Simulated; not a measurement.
# Geometry relaxation, with input and output: Si₃NH₉ClF (part 2 of 2)

The same run, continued: Si₃NH₉ClF; RKS PBE0-D4/def2-SVP. The input holds or restrains some coordinates.

Geometry of the input (Å):
```
Si 0.4662  1.3216  0.4492
Cl 2.7572  0.9249  0.4925
N  -0.3593  -0.0122  -0.2359
Si -0.9703  -1.3026  0.8204
Si -0.5364  -0.1008  -1.9746
H  2.1818  0.1795  1.5281
F  1.0162  -0.0772  2.0849
H  0.0370  2.0074  1.6479
H  0.6392  2.2950  -0.6362
H  -1.5127  -0.6781  2.0173
H  0.0921  -2.2787  1.0363
H  -2.0633  -1.9201  0.0614
H  -1.2688  -1.3207  -2.2889
H  0.7929  -0.1289  -2.5941
H  -1.2718  1.0909  -2.4083
```

### Trajectory as extended XYZ, continued
```
15
Properties=species:S:1:pos:R:3:forces:R:3 step=6 energy=-40477.74423
Si    0.5185    1.3214    0.4251    0.1732  -0.2816   0.3386
Cl    2.8078    0.9623    0.6202    0.5646   0.6928  -0.8657
N    -0.3699    0.0049   -0.2096    0.0267  -0.0016  -0.0214
Si   -0.9486   -1.3157    0.8422   -0.0380  -0.0074  -0.0090
Si   -0.5632   -0.0608   -1.9689    0.0048  -0.0093   0.0275
H     2.1465    0.1955    1.5867   -1.7850  -1.0193   1.3510
F     0.9591   -0.1033    2.0715    1.0873   0.6265  -0.8332
H     0.0911    2.1526    1.5703   -0.0107  -0.0126  -0.0110
H     0.7330    2.2234   -0.7495   -0.0225  -0.0065   0.0138
H    -1.4814   -0.8005    2.1296    0.0021  -0.0018  -0.0070
H     0.0464   -2.4096    1.0160    0.0033   0.0119  -0.0006
H    -2.1020   -1.8975    0.0810    0.0107  -0.0029   0.0078
H    -1.2147   -1.3560   -2.3146    0.0126   0.0125   0.0038
H     0.7756    0.0115   -2.6312   -0.0220   0.0084   0.0064
H    -1.3983    1.0716   -2.4689   -0.0070  -0.0092  -0.0010
15
Properties=species:S:1:pos:R:3:forces:R:3 step=7 energy=-40477.74612
Si    0.5332    1.3187    0.4186    0.1449  -0.2913   0.3635
Cl    2.8182    0.9499    0.6441    0.5718   0.6995  -0.8902
N    -0.3582    0.0026   -0.2114    0.0008  -0.0038  -0.0512
Si   -0.9510   -1.3114    0.8408    0.0031  -0.0033  -0.0089
Si   -0.5688   -0.0585   -1.9692   -0.0023  -0.0059   0.0245
H     2.1434    0.1839    1.6017   -1.8190  -0.9870   1.3418
F     0.9483   -0.1002    2.0767    1.1115   0.5964  -0.8193
H     0.1016    2.1592    1.5544   -0.0082  -0.0026   0.0042
H     0.7489    2.2116   -0.7621    0.0135  -0.0018   0.0125
H    -1.4836   -0.7953    2.1265   -0.0118   0.0071   0.0062
H     0.0414   -2.4066    1.0153    0.0041  -0.0056   0.0070
H    -2.1046   -1.8902    0.0790    0.0001  -0.0007  -0.0065
H    -1.1781   -1.3745   -2.3147    0.0127   0.0171  -0.0005
H     0.7597    0.0641   -2.6451   -0.0293   0.0072   0.0124
H    -1.4504    1.0465   -2.4547    0.0081  -0.0254   0.0045
15
Properties=species:S:1:pos:R:3:forces:R:3 step=8 energy=-40477.74795
Si    0.5531    1.3140    0.4132    0.1461  -0.2968   0.3757
Cl    2.8322    0.9248    0.6623    0.5883   0.6890  -0.8924
N    -0.3418   -0.0001   -0.2145   -0.0192   0.0033  -0.0532
Si   -0.9560   -1.3035    0.8389    0.0316   0.0088  -0.0131
Si   -0.5776   -0.0568   -1.9684   -0.0219   0.0055  -0.0492
H     2.1417    0.1694    1.6172   -1.8414  -0.9475   1.3385
F     0.9399   -0.0946    2.0867    1.1175   0.5614  -0.8248
H     0.1148    2.1642    1.5382   -0.0056   0.0095   0.0174
H     0.7873    2.1973   -0.7705    0.0110   0.0041   0.0090
H    -1.5016   -0.7799    2.1152   -0.0094   0.0146   0.0230
H     0.0299   -2.4019    1.0261    0.0034  -0.0150   0.0149
H    -2.1048   -1.8780    0.0688   -0.0136  -0.0078  -0.0215
H    -1.1108   -1.4078   -2.3163    0.0313   0.0630   0.0004
H     0.7325    0.1564   -2.6641   -0.0843  -0.0083   0.0439
H    -1.5389    0.9966   -2.4328    0.0661  -0.0836   0.0312
15
Properties=species:S:1:pos:R:3:forces:R:3 step=9 energy=-40477.74939
Si    0.5586    1.3140    0.4136    0.1366  -0.2992   0.3710
Cl    2.8355    0.9096    0.6582    0.5891   0.6866  -0.8872
N    -0.3391    0.0019   -0.2155   -0.0106   0.0049  -0.0392
Si   -0.9586   -1.2984    0.8390    0.0284   0.0102  -0.0002
Si   -0.5799   -0.0578   -1.9679   -0.0201   0.0068  -0.0688
H     2.1411    0.1615    1.6159   -1.8422  -0.9395   1.3423
F     0.9387   -0.0956    2.0879    1.1200   0.5562  -0.8266
H     0.1212    2.1636    1.5400   -0.0009   0.0045   0.0114
H     0.7973    2.2000   -0.7670    0.0064   0.0002   0.0066
H    -1.5102   -0.7685    2.1109   -0.0097   0.0078   0.0119
H     0.0241   -2.3978    1.0383   -0.0007  -0.0099   0.0059
H    -2.1031   -1.8740    0.0624   -0.0103  -0.0045  -0.0128
H    -1.0783   -1.4208   -2.3214    0.0299   0.0649   0.0098
H     0.7220    0.1914   -2.6665   -0.0796  -0.0100   0.0444
H    -1.5692    0.9710   -2.4280    0.0639  -0.0789   0.0315
15
Properties=species:S:1:pos:R:3:forces:R:3 step=10 energy=-40477.75210
Si    0.5735    1.3167    0.4150    0.1076  -0.3184   0.3444
Cl    2.8438    0.8692    0.6459    0.5946   0.6805  -0.8728
N    -0.3325    0.0105   -0.2181    0.0226   0.0293   0.0213
Si   -0.9649   -1.2813    0.8399   -0.0117   0.0017  -0.0006
Si   -0.5840   -0.0610   -1.9671   -0.0290  -0.0193  -0.0913
H     2.1391    0.1371    1.6084   -1.8395  -0.9099   1.3492
F     0.9355   -0.0988    2.0883    1.1170   0.5247  -0.8238
H     0.1432    2.1628    1.5483    0.0073  -0.0042  -0.0094
H     0.8228    2.2089   -0.7581   -0.0012  -0.0007   0.0070
H    -1.5387   -0.7400    2.0991    0.0154  -0.0039  -0.0064
H     0.0044   -2.3896    1.0600   -0.0024   0.0137   0.0004
H    -2.1011   -1.8560    0.0476   -0.0028   0.0028  -0.0002
H    -0.9803   -1.4578   -2.3264    0.0361   0.0970   0.0168
H     0.6935    0.2895   -2.6680   -0.0927  -0.0167   0.0395
H    -1.6542    0.8900   -2.4148    0.0786  -0.0765   0.0258
15
Properties=species:S:1:pos:R:3:forces:R:3 step=11 energy=-40477.75332
Si    0.5853    1.3161    0.4149    0.0995  -0.2959   0.3421
Cl    2.8501    0.8444    0.6513    0.6045   0.6712  -0.8728
N    -0.3304    0.0170   -0.2198    0.0311   0.0440  -0.0016
Si   -0.9733   -1.2681    0.8399   -0.0010   0.0048   0.0316
Si   -0.5880   -0.0650   -1.9673   -0.0271  -0.0229  -0.1554
H     2.1339    0.1135    1.6063   -1.8458  -0.8767   1.3532
F     0.9277   -0.1044    2.0881    1.1323   0.4968  -0.8230
H     0.1628    2.1643    1.5499    0.0013  -0.0121  -0.0105
H     0.8446    2.2115   -0.7532   -0.0004  -0.0111   0.0053
H    -1.5395   -0.7196    2.0998   -0.0071  -0.0111  -0.0241
H    -0.0095   -2.3798    1.0673   -0.0153   0.0024  -0.0186
H    -2.1125   -1.8351    0.0445    0.0081   0.0060   0.0083
H    -0.8954   -1.4854   -2.3363    0.0365   0.1534   0.0430
H     0.6628    0.3708   -2.6740   -0.1277  -0.0421   0.0707
H    -1.7188    0.8198   -2.4114    0.1110  -0.1067   0.0519
15
Properties=species:S:1:pos:R:3:forces:R:3 step=12 energy=-40477.75523
Si    0.5919    1.3172    0.4158    0.1016  -0.3127   0.3218
Cl    2.8556    0.8403    0.6533    0.6110   0.6719  -0.8626
N    -0.3254    0.0200   -0.2192    0.0268   0.0528   0.0012
Si   -0.9773   -1.2612    0.8401   -0.0081  -0.0075  -0.0145
Si   -0.5872   -0.0667   -1.9659   -0.0459  -0.0416  -0.1250
H     2.1382    0.1108    1.6084   -1.8452  -0.8780   1.3364
F     0.9304   -0.1078    2.0859    1.1212   0.4969  -0.8032
H     0.1682    2.1652    1.5499    0.0047  -0.0072  -0.0010
H     0.8553    2.2099   -0.7531   -0.0009  -0.0007   0.0102
H    -1.5489   -0.7143    2.0974    0.0128  -0.0023  -0.0050
H    -0.0248   -2.3843    1.0576   -0.0028   0.0122   0.0053
H    -2.1188   -1.8187    0.0418   -0.0036   0.0058  -0.0016
H    -0.8577   -1.4938   -2.3326    0.0344   0.1278   0.0304
H     0.6480    0.4020   -2.6767   -0.1173  -0.0340   0.0655
H    -1.7475    0.7812   -2.4026    0.1115  -0.0835   0.0420
15
Properties=species:S:1:pos:R:3:forces:R:3 step=13 energy=-40477.75944
Si    0.6085    1.3161    0.4140    0.0990  -0.2981   0.3340
Cl    2.8692    0.8335    0.6673    0.6273   0.6684  -0.8630
N    -0.3182    0.0284   -0.2223    0.0058   0.0339  -0.0224
Si   -0.9903   -1.2444    0.8346    0.0154   0.0024  -0.0327
Si   -0.5908   -0.0775   -1.9663   -0.0444  -0.0106  -0.0585
H     2.1441    0.1030    1.6158   -1.8638  -0.8831   1.3095
F     0.9314   -0.1178    2.0796    1.1368   0.4754  -0.7665
H     0.1908    2.1554    1.5554   -0.0074   0.0204   0.0019
H     0.8786    2.2126   -0.7492    0.0076   0.0015   0.0069
H    -1.5520   -0.6963    2.0938    0.0059   0.0097   0.0237
H    -0.0565   -2.3849    1.0402   -0.0050   0.0066   0.0112
H    -2.1445   -1.7737    0.0351   -0.0041  -0.0057  -0.0136
H    -0.7590   -1.5187   -2.3282    0.0133   0.0821   0.0044
H     0.6013    0.4797   -2.6811   -0.0842  -0.0294   0.0372
H    -1.8125    0.6846   -2.3887    0.0979  -0.0736   0.0279
15
Properties=species:S:1:pos:R:3:forces:R:3 step=14 energy=-40477.76053
Si    0.6339    1.3153    0.4217    0.1229  -0.2599   0.2512
Cl    2.8893    0.8149    0.6869    0.6478   0.6438  -0.8044
N    -0.3077    0.0453   -0.2237   -0.0584  -0.0120  -0.0688
Si   -1.0095   -1.2165    0.8275    0.0445  -0.0257  -0.0337
Si   -0.5980   -0.0906   -1.9632   -0.0783  -0.0008  -0.1584
H     2.1513    0.0798    1.6218   -1.8471  -0.8868   1.2675
F     0.9335   -0.1411    2.0721    1.1261   0.5283  -0.7393
H     0.2070    2.1649    1.5519    0.0067  -0.0140   0.0442
H     0.9405    2.2075   -0.7349   -0.0248   0.0080   0.0045
H    -1.5559   -0.6656    2.0917   -0.0188   0.0129   0.0168
H    -0.1036   -2.3807    1.0262   -0.0082   0.0103   0.0066
H    -2.1709   -1.7146    0.0151    0.0014   0.0066   0.0044
H    -0.6072   -1.5475   -2.3326    0.0111   0.1975   0.0370
H     0.5149    0.6072   -2.6948   -0.1690  -0.0941   0.0927
H    -1.9176    0.5218   -2.3657    0.2441  -0.1140   0.0797
15
Properties=species:S:1:pos:R:3:forces:R:3 step=15 energy=-40477.76461
Si    0.6363    1.3143    0.4156    0.0707  -0.2278   0.3424
Cl    2.8898    0.8084    0.6870    0.6418   0.6556  -0.8610
N    -0.3091    0.0444   -0.2270    0.0097   0.0055  -0.0355
Si   -1.0063   -1.2163    0.8284    0.0022  -0.0021  -0.0051
Si   -0.5978   -0.0901   -1.9660   -0.0571  -0.0218  -0.0984
H     2.1488    0.0761    1.6218   -1.8789  -0.8600   1.2915
F     0.9302   -0.1315    2.0763    1.1439   0.4360  -0.7517
H     0.2256    2.1484    1.5648   -0.0068   0.0140  -0.0192
H     0.9201    2.2186   -0.7379    0.0210  -0.0150   0.0078
H    -1.5677   -0.6583    2.0845    0.0065   0.0017   0.0049
H    -0.0989   -2.3767    1.0405   -0.0028   0.0133   0.0023
H    -2.1637   -1.7219    0.0153    0.0060  -0.0030  -0.0071
H    -0.6089   -1.5409   -2.3389    0.0096   0.1094   0.0248
H     0.5104    0.6024   -2.6989   -0.0891  -0.0441   0.0597
H    -1.9089    0.5232   -2.3654    0.1233  -0.0617   0.0446
15
Properties=species:S:1:pos:R:3:forces:R:3 step=16 energy=-40477.76931
Si    0.6545    1.3180    0.4117    0.0263  -0.2912   0.2842
Cl    2.8949    0.7658    0.7008    0.6614   0.6329  -0.8297
N    -0.3041    0.0561   -0.2322   -0.0017  -0.0093   0.0807
Si   -1.0046   -1.2068    0.8254    0.0470   0.0557  -0.0276
Si   -0.6110   -0.0895   -1.9642   -0.0031  -0.0064  -0.0360
H     2.1316    0.0536    1.6332   -1.8789  -0.8110   1.2681
F     0.9059   -0.1272    2.0799    1.1521   0.4287  -0.7226
H     0.2396    2.1676    1.5477    0.0073   0.0034   0.0022
H     0.9750    2.2109   -0.7402   -0.0024  -0.0134  -0.0043
H    -1.5859   -0.6469    2.0716   -0.0009  -0.0048   0.0032
H    -0.0901   -2.3586    1.0500   -0.0073   0.0011   0.0023
H    -2.1480   -1.7285    0.0011    0.0121   0.0152  -0.0135
H    -0.5454   -1.5302   -2.3469    0.0043   0.0000  -0.0049
H     0.4412    0.6673   -2.7036   -0.0100   0.0055  -0.0010
H    -1.9538    0.4485   -2.3343   -0.0062  -0.0063  -0.0011
15
Properties=species:S:1:pos:R:3:forces:R:3 step=17 energy=-40477.77130
Si    0.6856    1.3189    0.4063   -0.0102  -0.2823   0.2192
Cl    2.9068    0.7107    0.7296    0.6826   0.6020  -0.8122
N    -0.2951    0.0734   -0.2380    0.0011  -0.0106   0.1546
Si   -1.0034   -1.1863    0.8219    0.0397   0.0770  -0.0708
Si   -0.6301   -0.0932   -1.9619   -0.0048   0.0215  -0.1486
H     2.1132    0.0249    1.6565   -1.8849  -0.7392   1.2317
F     0.8774   -0.1196    2.0881    1.1500   0.3729  -0.6887
H     0.2772    2.1844    1.5329    0.0139   0.0022   0.0004
H     1.0435    2.1959   -0.7470   -0.0073  -0.0181   0.0075
H    -1.6132   -0.6279    2.0554    0.0028  -0.0099  -0.0010
H    -0.0952   -2.3403    1.0567   -0.0028  -0.0027   0.0112
H    -2.1280   -1.7063   -0.0311    0.0063   0.0015   0.0074
H    -0.4291   -1.5238   -2.3609   -0.0168   0.1105   0.0056
H     0.3279    0.7791   -2.7173   -0.1017  -0.0841   0.0556
H    -2.0375    0.3100   -2.2914    0.1318  -0.0407   0.0282
15
Properties=species:S:1:pos:R:3:forces:R:3 step=18 energy=-40477.77334
Si    0.6853    1.3183    0.4056    0.0245  -0.2830   0.2112
Cl    2.9036    0.7001    0.7292    0.6882   0.5936  -0.8010
N    -0.2963    0.0731   -0.2365    0.0085  -0.0048   0.1193
Si   -1.0008   -1.1867    0.8232    0.0213   0.0520  -0.0340
Si   -0.6310   -0.0896   -1.9613    0.0038   0.0135  -0.0880
H     2.1072    0.0221    1.6595   -1.8779  -0.7280   1.2272
F     0.8707   -0.1168    2.0910    1.1460   0.3839  -0.6841
H     0.2811    2.1925    1.5274    0.0115  -0.0063   0.0001
H     1.0520    2.1847   -0.7526   -0.0185  -0.0011   0.0118
H    -1.6179   -0.6291    2.0539    0.0014  -0.0087  -0.0101
H    -0.0888   -2.3355    1.0687   -0.0032  -0.0051  -0.0005
H    -2.1194   -1.7155   -0.0319    0.0048   0.0014   0.0037
H    -0.4248   -1.5115   -2.3726   -0.0020   0.0309   0.0063
H     0.3140    0.7875   -2.7176   -0.0320  -0.0267   0.0270
H    -2.0349    0.3063   -2.2861    0.0237  -0.0117   0.0111
15
Properties=species:S:1:pos:R:3:forces:R:3 step=19 energy=-40477.77425
Si    0.6970    1.3163    0.3937    0.0580  -0.2415   0.2960
Cl    2.9065    0.6875    0.7553    0.7001   0.5940  -0.8195
N    -0.2816    0.0667   -0.2364   -0.0434   0.0046  -0.0519
Si   -0.9911   -1.1877    0.8210    0.0125  -0.0077   0.0189
Si   -0.6401   -0.0854   -1.9609    0.0149  -0.0179   0.0012
H     2.0944    0.0234    1.6819   -1.9040  -0.6988   1.1979
F     0.8504   -0.1039    2.0949    1.1680   0.3415  -0.6286
H     0.2969    2.2021    1.5076    0.0046   0.0033  -0.0038
H     1.0697    2.1721   -0.7694    0.0036  -0.0066   0.0009
H    -1.6258   -0.6351    2.0446   -0.0036   0.0019  -0.0072
H    -0.0840   -2.3386    1.0790    0.0006   0.0105  -0.0054
H    -2.0996   -1.7214   -0.0445    0.0012   0.0016  -0.0034
H    -0.4228   -1.4991   -2.3893   -0.0001   0.0089   0.0023
H     0.2826    0.8078   -2.7205   -0.0070   0.0039   0.0040
H    -2.0524    0.2954   -2.2570   -0.0054   0.0023  -0.0014
15
Properties=species:S:1:pos:R:3:forces:R:3 step=20 energy=-40477.77504
Si    0.7067    1.3126    0.3908    0.0535  -0.2045   0.2724
Cl    2.9089    0.6668    0.7663    0.7025   0.5659  -0.8100
N    -0.2855    0.0727   -0.2379   -0.0089   0.0019  -0.0187
Si   -0.9891   -1.1840    0.8203   -0.0155  -0.0143   0.0127
Si   -0.6492   -0.0831   -1.9611    0.0169   0.0021   0.0010
H     2.0849    0.0165    1.6922   -1.8963  -0.6711   1.1986
F     0.8387   -0.0966    2.1030    1.1589   0.3318  -0.6504
H     0.3137    2.2128    1.4961    0.0014  -0.0072  -0.0017
H     1.0981    2.1568   -0.7751   -0.0077  -0.0086   0.0027
H    -1.6404   -0.6332    2.0364    0.0062  -0.0034  -0.0092
H    -0.0747   -2.3272    1.0858   -0.0014   0.0074  -0.0029
H    -2.0864   -1.7290   -0.0534    0.0047   0.0002   0.0034
H    -0.3945   -1.4877   -2.3987   -0.0025   0.0080  -0.0012
H     0.2424    0.8421   -2.7206   -0.0094  -0.0063   0.0058
H    -2.0736    0.2605   -2.2441   -0.0024  -0.0017  -0.0025
```

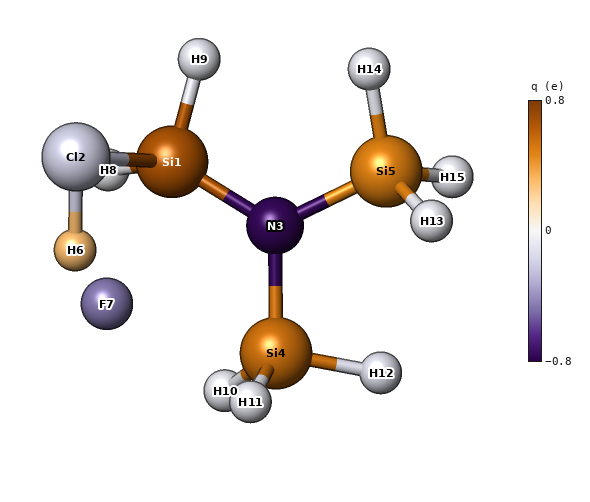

*Mulliken charges, as the colour of each atom (ball-and-stick view, seen on its broad side; atoms are numbered from 1 in the order of the input).*

By element: Si +0.48 to +0.65, Cl −0.18, N −0.76, H −0.11 to +0.29 and F −0.45 e.

Run time: the PBE0-D4/def2-SVP run behind this (15 atoms in its input) took 1.7 min of wall time on 4 threads of AMD EPYC 7R13. Launch command: `dft run in.yaml --threads 4 --pin off --events-out ev --progress --plain --max-ram 66560MiB --backend cpu`. The host was shared with other jobs. The program was a development build.
